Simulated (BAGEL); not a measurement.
# GaH3 (SMILES [GaH3]) at HF/STO-3G (density fitting with qzvpp-jkfit)

What is the vertical electron affinity of GaH3 at HF/STO-3G (density fitting with qzvpp-jkfit)? 

The results are computed with BAGEL 1.2.2.

8 further runs of the same task are left out: 4 that didn't finish, 4 set aside as unsound or not needed.

## (1) The molecule

GaH3 has 4 atoms, charge 0, and is taken as a singlet. As SMILES, `[GaH3]`. The shape is that of a PBE0-D4/def2-TZVP optimisation.

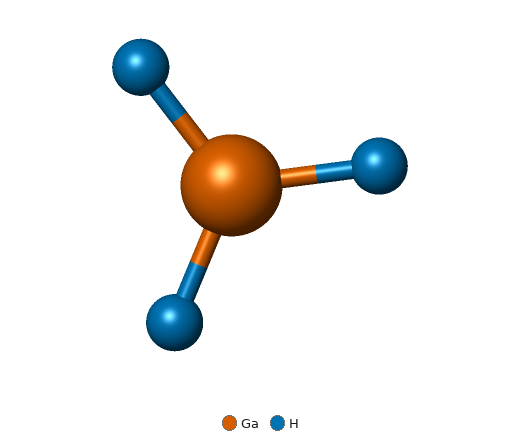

Viewed from a chosen angle; gallium orange, hydrogen blue.

## (2) The energy at HF/STO-3G (density fitting with qzvpp-jkfit)

File input.json:

```json
{ "bagel": [

{
  "title": "molecule",
  "basis": "sto-3g",
  "df_basis": "qzvpp-jkfit",
  "angstrom": true,
  "geometry": [
    { "atom": "Ga", "xyz": [       0.013400,      -0.014900,      -0.004600 ] },
    { "atom": "H", "xyz": [       1.252400,       0.343800,       0.887700 ] },
    { "atom": "H", "xyz": [      -0.552100,      -1.477800,      -0.009700 ] },
    { "atom": "H", "xyz": [      -0.658400,       1.088700,      -0.893700 ] }
  ]
},

{
  "title": "hf"
},

{
  "title": "print",
  "file": "orbitals.molden",
  "orbitals": true
}

]}
```

The run is started by

```sh
$ BAGEL_NUM_THREADS=1 BAGEL input.json > input.out
```

Output:

```text
* using 1 threads per process

  ===============================================================
  ===============================================================

  *** Geometry ***

  { "atom" : "Ga", "xyz" : [      0.025322,     -0.028157,     -0.008693 ] },
  { "atom" : "H", "xyz" : [      2.366693,      0.649688,      1.677510 ] },
  { "atom" : "H", "xyz" : [     -1.043318,     -2.792637,     -0.018330 ] },
  { "atom" : "H", "xyz" : [     -1.244196,      2.057345,     -1.688848 ] },

  Number of auxiliary basis functions:      320

  Since a DF basis is specified, we compute 2- and 3-index integrals:
    o Being stored without compression. Storage requirement is 0.001 GB

  Number of basis functions:       21
  Number of electrons      :       34

    * METHOD: MOLECULE                             0.05

  *** RHF ***

  === Nuclear Repulsion ===
    31.9625584112

      * DIIS with orbital gradients will be used.

  === RHF iteration (sto-3g) ===
      0      -1902.55567574          0.00719099           0.00
      1      -1902.57187026          0.00206568           0.00
      2      -1902.57335130          0.00021881           0.00
      3      -1902.57336770          0.00007105           0.00
      4      -1902.57337029          0.00003495           0.00
      5      -1902.57337140          0.00000531           0.00
      6      -1902.57337142          0.00000398           0.00
      7      -1902.57337143          0.00000393           0.00
      8      -1902.57337156          0.00000329           0.00
      9      -1902.57337185          0.00000151           0.00
     10      -1902.57337185          0.00000096           0.00
     11      -1902.57337185          0.00000023           0.00
     12      -1902.57337185          0.00000010           0.00
     13      -1902.57337185          0.00000007           0.00
     14      -1902.57337185          0.00000002           0.00
     15      -1902.57337185          0.00000002           0.00
     16      -1902.57337185          0.00000002           0.00
     17      -1902.57337185          0.00000001           0.00
     18      -1902.57337185          0.00000001           0.00
    * SCF iteration converged.

    * Permanent dipole moment:
           (   -0.003293,     0.001283,     0.004088) a.u.

    * METHOD: HF                                   0.12

    * METHOD: PRINT                                0.00

  ===============================================================
```

Run time: 0.32 s. Hardware: 1 thread of Arm Neoverse V2, shared host; peak memory 0.083 GiB.

## (3) The doublet anion

File hf.json:

```json
{ "bagel": [

{
  "title": "molecule",
  "basis": "sto-3g",
  "df_basis": "qzvpp-jkfit",
  "angstrom": true,
  "geometry": [
    { "atom": "Ga", "xyz": [       0.013400,      -0.014900,      -0.004600 ] },
    { "atom": "H", "xyz": [       1.252400,       0.343800,       0.887700 ] },
    { "atom": "H", "xyz": [      -0.552100,      -1.477800,      -0.009700 ] },
    { "atom": "H", "xyz": [      -0.658400,       1.088700,      -0.893700 ] }
  ]
},

{ "title": "uhf", "charge": -1, "nopen": 1 },

{ "title": "print", "file": "orbitals.molden", "orbitals": true }

]}
```

The run is started by

```sh
$ BAGEL_NUM_THREADS=1 BAGEL hf.json > hf.out
```

Output:

```text
* using 1 threads per process

  ===============================================================
  ===============================================================

  *** Geometry ***

  { "atom" : "Ga", "xyz" : [      0.025322,     -0.028157,     -0.008693 ] },
  { "atom" : "H", "xyz" : [      2.366693,      0.649688,      1.677510 ] },
  { "atom" : "H", "xyz" : [     -1.043318,     -2.792637,     -0.018330 ] },
  { "atom" : "H", "xyz" : [     -1.244196,      2.057345,     -1.688848 ] },

  Number of auxiliary basis functions:      320

  Since a DF basis is specified, we compute 2- and 3-index integrals:
    o Being stored without compression. Storage requirement is 0.001 GB

  Number of basis functions:       21
  Number of electrons      :       34

    * METHOD: MOLECULE                             0.05

  *** Open-shell HF ***

  === Nuclear Repulsion ===
    31.9625584112

      * DIIS with orbital gradients will be used.

  === UHF iteration (sto-3g) ===
      0      -1902.38922708          0.01557123           0.01
      1      -1902.41708831          0.00486148           0.01
      2      -1902.41900449          0.00101636           0.01
      3      -1902.41943747          0.00022945           0.01
      4      -1902.41953907          0.00007244           0.01
      5      -1902.41960455          0.00005636           0.01
      6      -1902.41962836          0.00003046           0.01
      7      -1902.41963576          0.00002082           0.01
      8      -1902.41964796          0.00001319           0.01
      9      -1902.41965424          0.00000429           0.01
     10      -1902.41965434          0.00000154           0.01
     11      -1902.41965437          0.00000078           0.01
     12      -1902.41965437          0.00000069           0.01
     13      -1902.41965437          0.00000058           0.01
     14      -1902.41965437          0.00000043           0.01
     15      -1902.41965437          0.00000025           0.01
     16      -1902.41965437          0.00000011           0.01
     17      -1902.41965437          0.00000003           0.01
     18      -1902.41965437          0.00000001           0.01
    * SCF iteration converged.

    * S^2 (UHF) is 0.7752

    * Permanent dipole moment:
           (   -0.000391,     0.000159,     0.000527) a.u.

    * METHOD: UHF                                  0.18

    * METHOD: PRINT                                0.00

  ===============================================================
```

Wall time 0.4 s (1 thread of Arm Neoverse V2, shared host); peak memory 0.083 GiB.

## (4) Outcome

Level: HF/STO-3G (density fitting with qzvpp-jkfit).

| quantity | value |
| --- | --- |
| singlet GaH3: total energy | -1902.57337 Eh |
| singlet GaH3: dipole moment | 0.01 D |
| singlet GaH3: HOMO energy | -6.90 eV |
| singlet GaH3: LUMO energy | 4.58 eV |
| singlet GaH3: HOMO–LUMO gap | 11.48 eV |
| doublet anion: total energy | -1902.41965 Eh |
| doublet anion: ⟨S²⟩ | 0.775 |
| vertical electron affinity (to the doublet anion) | -4.183 eV |

In words: The anion lies 4.18 eV (404 kJ/mol) above the neutral: the electron isn't bound at this level, and such a value depends on the basis. Without diffuse functions anions come out too high. Hartree–Fock misses the correlation that binds many anions. In a minimal basis such a difference can be off by several eV, whatever the method.
